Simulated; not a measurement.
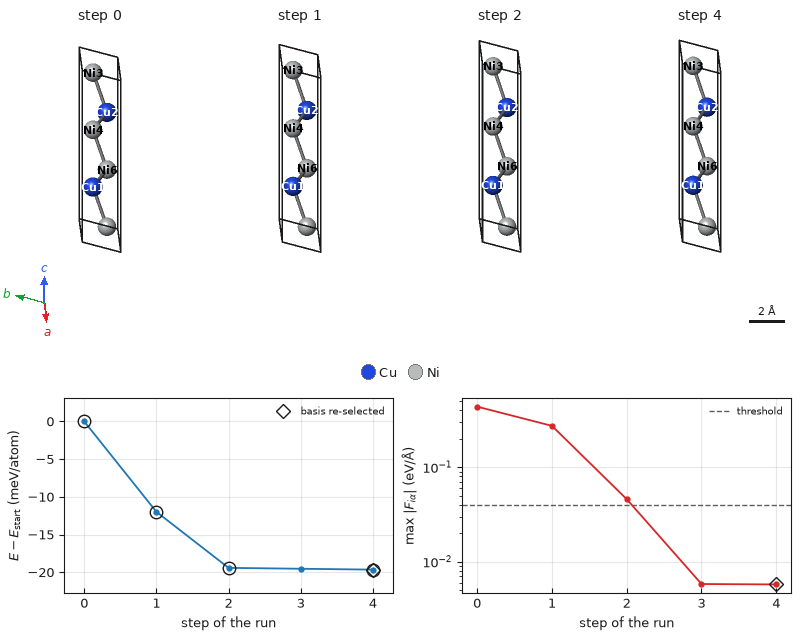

Frames of a relaxation of crystalline CuNi₂ (a generated structure, set up in P6_3/mmc) (coarse preliminary run), marked on the history of the run. The picture is a ball-and-stick view of the cell of the calculation, seen from a free direction.

Method: DFT PBE, scalar-relativistic, plane waves, PAW.

Input file:
```yaml
crystal:
  lattice:
    - [2.51616855, 0.0, 0.0]
    - [-1.25808428, 2.17906589, 0.0]
    - [0.0, 0.0, 11.99061757]
  atoms:
    - { symbol: Cu, position: [0.33333333, 0.66666667, 0.25] }
    - { symbol: Cu, position: [0.66666667, 0.33333333, 0.75] }
    - { symbol: Ni, position: [0.33333333, 0.66666667, 0.91666667], spin: 2.0 }
    - { symbol: Ni, position: [0.33333333, 0.66666667, 0.58333333], spin: 2.0 }
    - { symbol: Ni, position: [0.66666667, 0.33333333, 0.08333333], spin: 2.0 }
    - { symbol: Ni, position: [0.66666667, 0.33333333, 0.41666667], spin: 2.0 }
basis:
  ecutwfc: 420
kpoints:
  mp_grid: { grid: [6, 6, 2] }
hamiltonian:
  xc: pbe
scf:
  occupations: { method: gaussian, width: 0.1 }
  lower_state_search: "off"
output:
  forces: true
  stress: true
  eigenvalues: true
  populations: true
magnetization:
  spin_polarized: true
relax:
  adjacent_minimum: "off"
  f_tol: 0.04
  max_steps: 70
  cell: { stress_tol: 0.4 }
```

Launched with:
```bash
dft run input.yaml --threads 1 --pin off --max-ram 2560MiB --backend cpu --events-out ev --progress --plain --runs-dir out
```

Question: What happens along the run?

Answer: After 3 accepted moves (4 points after the start) the energy has fallen by 19.6 meV per atom. Largest force component: 0.44 eV/Å at the start, 0.0057 eV/Å at the end. Pressure: 4.67 GPa at the start and 0.06 GPa at the end. At 1 point the geometry stayed and the basis and grid were re-selected for the new cell (energy shift of 0.1 meV per atom at most each time). The largest moves relative to the cell, 0.032 Å, are those of Ni3, Ni4, Ni5 and Ni6. Ni3 goes along +c. Cu stays in place. Cell: a = b 2.516 → 2.498 Å (−0.7 %), c 11.991 → 12.468 Å (+4.0 %). Volume +2.5 %. Among the contacts that change: Cu1–Ni5 2.471 → 2.556 Å, Ni3–Ni3 2.516 → 2.498 Å, Cu1–Cu1 2.516 → 2.498 Å, Ni3–Ni5 2.471 → 2.477 Å. The space group stays P6_3/mmc (No. 194). Energy changes below include the shifts from bases selected anew. From step 0 to 1: volume +1.1 %, energy −12.0 meV per atom. From step 1 to 2: Ni atoms move most (0.02 Å), volume +1.2 %, energy −7.4 meV per atom. From step 2 to 4: volume +0.2 %, energy −0.2 meV per atom.

| step | E − E(0), meV/atom | largest force component, eV/Å | pressure, GPa | volume, Å³/atom | note |
| --- | --- | --- | --- | --- | --- |
| 0 | 0.00 | 0.4379 | 4.67 | 10.957 |  |
| 1 | -11.98 | 0.2741 | 2.40 | 11.079 |  |
| 2 | -19.41 | 0.0459 | 0.30 | 11.215 |  |
| 3 | -19.53 | 0.0058 | 0.06 | 11.234 |  |
| 4 | -19.64 | 0.0057 | 0.06 | 11.234 | same geometry, new basis |

Limits of the set-up: the k-point mesh may be coarse for a cell with partly filled bands.

Cost: a run of the PBE cell relaxation behind this (6 atoms in its input) took 40 s of wall time on one thread of Intel Xeon Platinum 8488C (Sapphire Rapids), with a peak memory of 0.5 GiB. The host was shared, and the program was a development build.
